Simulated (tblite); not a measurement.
## Geometry relaxation of C$_{7}$H$_{13}$FO (part 1 of 2)

C$_{7}$H$_{13}$FO, computed with GFN2-xTB geometry optimisation, gas phase (tblite 0.8.0).

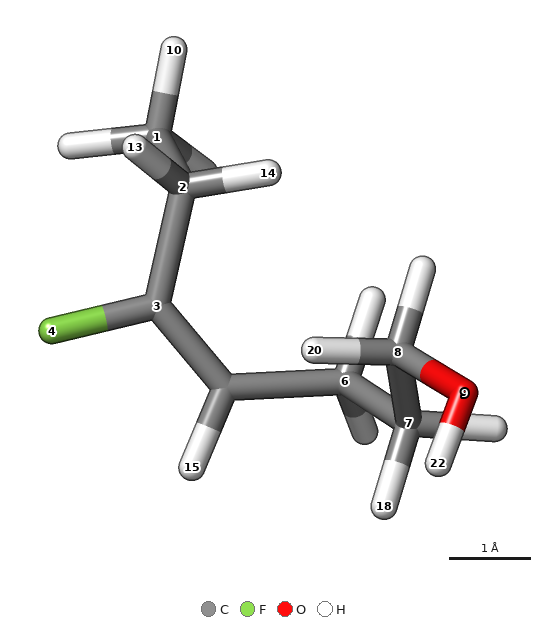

Fig. 1: The starting structure (stick view, seen at a tilt; atoms are numbered from 1 in the order of the input).

Input file
```
{"job": {"xc": "GFN2-xTB", "basis": "xTB", "kind": "relax"}, "charge": 0, "multiplicity": 1}
C     -3.038700     0.802300    -0.332800
C     -1.762100     0.863900     0.460100
C     -1.296400    -0.517100     0.876000
F     -1.944400    -1.071800     1.916900
C     -0.315100    -1.232200     0.329500
C      0.533700    -0.860100    -0.858700
C      2.004600    -0.635800    -0.485500
C      2.226400     0.593800     0.398900
O      3.617400     0.774000     0.618200
H     -3.379700     1.816300    -0.584400
H     -2.913200     0.245500    -1.266100
H     -3.853400     0.321600     0.240100
H     -1.925200     1.450800     1.389400
H     -0.985200     1.388300    -0.105000
H     -0.118000    -2.200000     0.759700
H      0.480100    -1.682700    -1.565700
H      0.154500     0.024600    -1.376500
H      2.408800    -1.531200     0.021800
H      2.594700    -0.524600    -1.393700
H      1.733800     0.492000     1.373400
H      1.832000     1.495100    -0.091200
H      3.934900     0.006600     1.111900
```

The first line tells a small driver script what to run in tblite; the rest is the geometry in Å.

Run as:
```bash
OMP_NUM_THREADS=1 python <driver script> task.json out
```

The program's output
```
step      E/eV     max force
  0    -826.93802    1.316
  1    -826.98851    0.584
  2    -826.99946    0.396
  3    -827.01278    0.266
  4    -827.02361    0.144
  5    -827.02574    0.139
  6    -827.03031    0.099
  7    -827.03163    0.088
  8    -827.03292    0.086
  9    -827.03397    0.079
 10    -827.03494    0.061
 11    -827.03552    0.041
 12    -827.03593    0.039
 13    -827.03593    0.039
 14    -827.03612    0.033
 15    -827.03664    0.044
 16    -827.03679    0.049
 17    -827.03713    0.068
 18    -827.03768    0.056
 19    -827.03790    0.044
 20    -827.03822    0.045
 21    -827.03860    0.065
 22    -827.03901    0.063
 23    -827.03930    0.046
 24    -827.03951    0.042
 25    -827.03972    0.046
 26    -827.03995    0.053
 27    -827.04013    0.034
 28    -827.04026    0.023
 29    -827.04036    0.024
 30    -827.04047    0.033
 31    -827.04058    0.027
 32    -827.04070    0.022
 33    -827.04080    0.020
 34    -827.04090    0.030
 35    -827.04100    0.028
 36    -827.04109    0.025
 37    -827.04117    0.021
 38    -827.04124    0.025
 39    -827.04132    0.031
 40    -827.04142    0.026
 41    -827.04151    0.019
 42    -827.04157    0.017
 43    -827.04159    0.013
 44    -827.04161    0.011
 45    -827.04164    0.011
 46    -827.04167    0.018
 47    -827.04170    0.018
 48    -827.04174    0.015
 49    -827.04178    0.018
 50    -827.04183    0.023
 51    -827.04189    0.023
 52    -827.04196    0.021
 53    -827.04203    0.019
 54    -827.04211    0.024
 55    -827.04219    0.029
 56    -827.04225    0.021
 57    -827.04229    0.011
 58    -827.04231    0.011
 59    -827.04233    0.017
 60    -827.04236    0.017
 61    -827.04238    0.010
 62    -827.04240    0.010
 63    -827.04242    0.014
 64    -827.04244    0.016
 65    -827.04246    0.012
 66    -827.04247    0.009
 67    -827.04249    0.010
 68    -827.04252    0.017
 69    -827.04255    0.019
 70    -827.04257    0.012
 71    -827.04259    0.009
 72    -827.04260    0.008
 73    -827.04262    0.012
 74    -827.04263    0.011
 75    -827.04265    0.008
 76    -827.04266    0.007
 77    -827.04267    0.009
 78    -827.04268    0.012
 79    -827.04270    0.009
 80    -827.04271    0.007
 81    -827.04272    0.007
 82    -827.04273    0.009
 83    -827.04275    0.012
 84    -827.04277    0.009
 85    -827.04279    0.011
 86    -827.04281    0.014
 87    -827.04283    0.013
 88    -827.04286    0.016
 89    -827.04290    0.012
 90    -827.04292    0.010
 91    -827.04295    0.010
 92    -827.04298    0.011
 93    -827.04301    0.011
 94    -827.04304    0.015
 95    -827.04307    0.016
 96    -827.04310    0.014
 97    -827.04312    0.009
 98    -827.04314    0.007
 99    -827.04316    0.006
100    -827.04316    0.006
101    -827.04317    0.007
102    -827.04318    0.008
103    -827.04319    0.008
104    -827.04320    0.007
105    -827.04321    0.007
106    -827.04322    0.007
107    -827.04324    0.008
108    -827.04326    0.011
109    -827.04328    0.012
110    -827.04330    0.011
111    -827.04332    0.009
112    -827.04334    0.008
113    -827.04335    0.008
114    -827.04336    0.008
115    -827.04337    0.007
116    -827.04339    0.006
117    -827.04339    0.008
118    -827.04340    0.009
119    -827.04342    0.009
120    -827.04344    0.011
121    -827.04347    0.014
122    -827.04350    0.014
123    -827.04353    0.011
124    -827.04356    0.010
125    -827.04359    0.012
126    -827.04362    0.012
127    -827.04365    0.010
128    -827.04369    0.011
129    -827.04372    0.015
130    -827.04374    0.016
131    -827.04377    0.013
132    -827.04379    0.008
133    -827.04380    0.005
134    -827.04380    0.005
135    -827.04381    0.005
136    -827.04381    0.005
137    -827.04382    0.006
138    -827.04383    0.007
139    -827.04383    0.006
140    -827.04384    0.004
141    -827.04384    0.006
142    -827.04385    0.008
143    -827.04386    0.009
144    -827.04387    0.008
145    -827.04389    0.009
146    -827.04390    0.008
147    -827.04392    0.008
148    -827.04393    0.008
149    -827.04394    0.006
150    -827.04395    0.006
151    -827.04396    0.005
152    -827.04397    0.007
153    -827.04397    0.007
154    -827.04398    0.006
155    -827.04399    0.007
156    -827.04399    0.007
157    -827.04400    0.008
158    -827.04402    0.008
159    -827.04403    0.008
160    -827.04405    0.008
161    -827.04406    0.008
162    -827.04408    0.010
163    -827.04409    0.011
164    -827.04411    0.009
165    -827.04412    0.008
166    -827.04413    0.007
167    -827.04414    0.006
168    -827.04414    0.006
169    -827.04415    0.005
170    -827.04415    0.005
171    -827.04416    0.005
172    -827.04416    0.004
```

Trajectory as extended XYZ (Å, eV, eV/Å), 12 frames, from step=0 to step=172
```
22
Properties=species:S:1:pos:R:3:forces:R:3 step=0 energy=-826.93802
C    -3.0387    0.8023   -0.3328   -1.1310   0.0710  -0.3150
C    -1.7621    0.8639    0.4601    0.4170  -0.0770   1.0900
C    -1.2964   -0.5171    0.8760    0.8340   0.3850  -0.9420
F    -1.9444   -1.0718    1.9169   -0.3720   0.1530   0.2880
C    -0.3151   -1.2322    0.3295   -0.1440   0.3890  -0.1860
C     0.5337   -0.8601   -0.8587   -0.1540   0.1030   0.2730
C     2.0046   -0.6358   -0.4855   -0.0860  -0.3810   0.2010
C     2.2264    0.5938    0.3989    0.3160  -0.1510   0.0090
O     3.6174    0.7740    0.6182   -0.2210   0.1700  -0.0040
H    -3.3797    1.8163   -0.5844    0.1150  -0.2810   0.0400
H    -2.9132    0.2455   -1.2661    0.0570   0.0770   0.1890
H    -3.8534    0.3216    0.2401    0.4510   0.1660  -0.2170
H    -1.9252    1.4508    1.3894   -0.0120  -0.2810  -0.3770
H    -0.9852    1.3883   -0.1050   -0.0410  -0.2890   0.0770
H    -0.1180   -2.2000    0.7597    0.1070  -0.1320   0.0350
H     0.4801   -1.6827   -1.5657    0.0390  -0.2090  -0.1310
H     0.1545    0.0246   -1.3765   -0.0180  -0.0280   0.1910
H     2.4088   -1.5312    0.0218   -0.2460   0.2650  -0.0120
H     2.5947   -0.5246   -1.3937    0.0000   0.1670  -0.1180
H     1.7338    0.4920    1.3734   -0.2300  -0.0930  -0.0700
H     1.8320    1.4951   -0.0912    0.3170  -0.1510   0.0780
H     3.9349    0.0066    1.1119    0.0050   0.1280  -0.1020
22
Properties=species:S:1:pos:R:3:forces:R:3 step=15 energy=-827.03664
C    -3.0553    0.8021   -0.3336    0.0260  -0.0020   0.0140
C    -1.7564    0.8679    0.4753   -0.0040  -0.0080  -0.0070
C    -1.2692   -0.4945    0.8507   -0.0150   0.0350   0.0230
F    -1.9549   -1.0113    1.9101    0.0280   0.0050  -0.0180
C    -0.3087   -1.2320    0.3178    0.0270  -0.0070  -0.0110
C     0.5341   -0.8625   -0.8615   -0.0050  -0.0030   0.0090
C     2.0062   -0.6532   -0.4866   -0.0110  -0.0070  -0.0070
C     2.2292    0.5719    0.4031   -0.0130  -0.0150  -0.0130
O     3.5948    0.8064    0.6553   -0.0130   0.0070   0.0130
H    -3.3871    1.8068   -0.5849   -0.0080  -0.0190   0.0000
H    -2.9019    0.2431   -1.2545    0.0000   0.0070   0.0160
H    -3.8364    0.3128    0.2437    0.0170  -0.0060  -0.0100
H    -1.9369    1.4252    1.3980   -0.0010   0.0040  -0.0140
H    -0.9850    1.3846   -0.0948   -0.0150   0.0090   0.0150
H    -0.1045   -2.1985    0.7604   -0.0020   0.0230  -0.0100
H     0.4846   -1.6834   -1.5826   -0.0090   0.0200  -0.0020
H     0.1485    0.0338   -1.3474    0.0240  -0.0050   0.0130
H     2.3777   -1.5427    0.0309    0.0030   0.0050  -0.0080
H     2.5910   -0.5235   -1.4000    0.0110  -0.0170   0.0130
H     1.6736    0.4575    1.3456   -0.0040  -0.0030  -0.0140
H     1.8751    1.4754   -0.0999   -0.0160  -0.0190   0.0000
H     3.9712    0.0334    1.0909   -0.0200  -0.0050  -0.0020
22
Properties=species:S:1:pos:R:3:forces:R:3 step=31 energy=-827.04058
C    -3.0465    0.7915   -0.3298    0.0070  -0.0030  -0.0050
C    -1.7513    0.8835    0.4808   -0.0060   0.0030  -0.0060
C    -1.2499   -0.4728    0.8559   -0.0190   0.0160   0.0100
F    -1.9219   -0.9874    1.9247    0.0230  -0.0070   0.0020
C    -0.3012   -1.2159    0.3102    0.0080  -0.0200  -0.0030
C     0.5380   -0.8558   -0.8732   -0.0170   0.0060  -0.0030
C     2.0098   -0.6701   -0.4914   -0.0010  -0.0050  -0.0070
C     2.2117    0.5566    0.3981    0.0020   0.0080   0.0030
O     3.5672    0.8102    0.6769    0.0190  -0.0010  -0.0020
H    -3.4039    1.7870   -0.5811   -0.0040  -0.0040   0.0100
H    -2.8783    0.2385   -1.2510    0.0030  -0.0050  -0.0050
H    -3.8155    0.2802    0.2447    0.0060   0.0010  -0.0040
H    -1.9440    1.4378    1.4023    0.0020   0.0090  -0.0040
H    -0.9877    1.4129   -0.0873   -0.0020   0.0070   0.0010
H    -0.0953   -2.1800    0.7549   -0.0010  -0.0130   0.0050
H     0.4683   -1.6657   -1.6040    0.0000  -0.0040   0.0040
H     0.1717    0.0549   -1.3450   -0.0130   0.0110  -0.0170
H     2.3686   -1.5600    0.0327   -0.0010  -0.0120   0.0070
H     2.6085   -0.5477   -1.3957    0.0050   0.0030  -0.0150
H     1.6387    0.4363    1.3287   -0.0020   0.0040   0.0160
H     1.8530    1.4527   -0.1135   -0.0040   0.0120  -0.0010
H     3.9496    0.0326    1.0982   -0.0060  -0.0070   0.0140
22
Properties=species:S:1:pos:R:3:forces:R:3 step=46 energy=-827.04167
C    -3.0399    0.7823   -0.3311   -0.0040  -0.0020  -0.0040
C    -1.7483    0.8904    0.4827    0.0020  -0.0030   0.0000
C    -1.2387   -0.4614    0.8631   -0.0100  -0.0020   0.0050
F    -1.8911   -0.9700    1.9465   -0.0050   0.0010   0.0040
C    -0.3031   -1.2114    0.3043    0.0160  -0.0060  -0.0040
C     0.5301   -0.8521   -0.8832    0.0090   0.0010   0.0000
C     2.0021   -0.6700   -0.4967    0.0030   0.0060  -0.0010
C     2.2089    0.5543    0.3972    0.0010  -0.0020   0.0010
O     3.5664    0.7960    0.6797    0.0010   0.0000   0.0040
H    -3.4147    1.7730   -0.5749   -0.0030   0.0060  -0.0010
H    -2.8618    0.2382   -1.2556    0.0080  -0.0030  -0.0090
H    -3.8006    0.2542    0.2382   -0.0050  -0.0050   0.0060
H    -1.9481    1.4480    1.4004    0.0010   0.0040   0.0040
H    -0.9879    1.4234   -0.0863    0.0040   0.0070  -0.0010
H    -0.0940   -2.1753    0.7487   -0.0030   0.0030   0.0040
H     0.4621   -1.6636   -1.6124   -0.0050   0.0000   0.0030
H     0.1638    0.0579   -1.3576   -0.0010  -0.0040   0.0050
H     2.3546   -1.5628    0.0281   -0.0010   0.0060  -0.0090
H     2.6061   -0.5483   -1.3982   -0.0080   0.0000  -0.0040
H     1.6345    0.4359    1.3274   -0.0060   0.0030  -0.0030
H     1.8569    1.4548   -0.1124    0.0080  -0.0060   0.0000
H     3.9325    0.0258    1.1285   -0.0020  -0.0030  -0.0010
22
Properties=species:S:1:pos:R:3:forces:R:3 step=62 energy=-827.04240
C    -3.0324    0.7725   -0.3366   -0.0020  -0.0010   0.0010
C    -1.7472    0.8953    0.4855    0.0000  -0.0050   0.0000
C    -1.2337   -0.4531    0.8739    0.0000  -0.0040   0.0000
F    -1.8833   -0.9561    1.9616    0.0010   0.0020   0.0040
C    -0.2994   -1.2054    0.3156    0.0060   0.0020  -0.0010
C     0.5238   -0.8491   -0.8799    0.0040   0.0030  -0.0020
C     1.9998   -0.6624   -0.5110    0.0010  -0.0020  -0.0010
C     2.2114    0.5547    0.3913   -0.0060   0.0000  -0.0050
O     3.5668    0.7732    0.7010   -0.0070  -0.0070   0.0020
H    -3.4246    1.7585   -0.5725    0.0010  -0.0010  -0.0040
H    -2.8392    0.2400   -1.2652    0.0020   0.0030   0.0000
H    -3.7854    0.2243    0.2246   -0.0060   0.0030   0.0000
H    -1.9565    1.4554    1.3997   -0.0010  -0.0040  -0.0020
H    -0.9867    1.4317   -0.0808    0.0000   0.0010   0.0050
H    -0.0880   -2.1673    0.7634    0.0030   0.0040   0.0030
H     0.4490   -1.6626   -1.6062   -0.0010   0.0020   0.0020
H     0.1499    0.0588   -1.3520    0.0030   0.0020  -0.0030
H     2.3636   -1.5577    0.0012   -0.0020  -0.0020   0.0040
H     2.5907   -0.5316   -1.4196   -0.0030  -0.0010  -0.0020
H     1.6158    0.4423    1.3090    0.0080   0.0030   0.0010
H     1.8848    1.4624   -0.1217   -0.0020   0.0070  -0.0030
H     3.9103   -0.0044    1.1549    0.0040  -0.0040   0.0010
```

Cost: the GFN2-xTB geometry optimisation behind this (22 atoms in its input) took 0.95 s on one thread of Arm Neoverse V2. The host was shared with other jobs, which can slow a run.
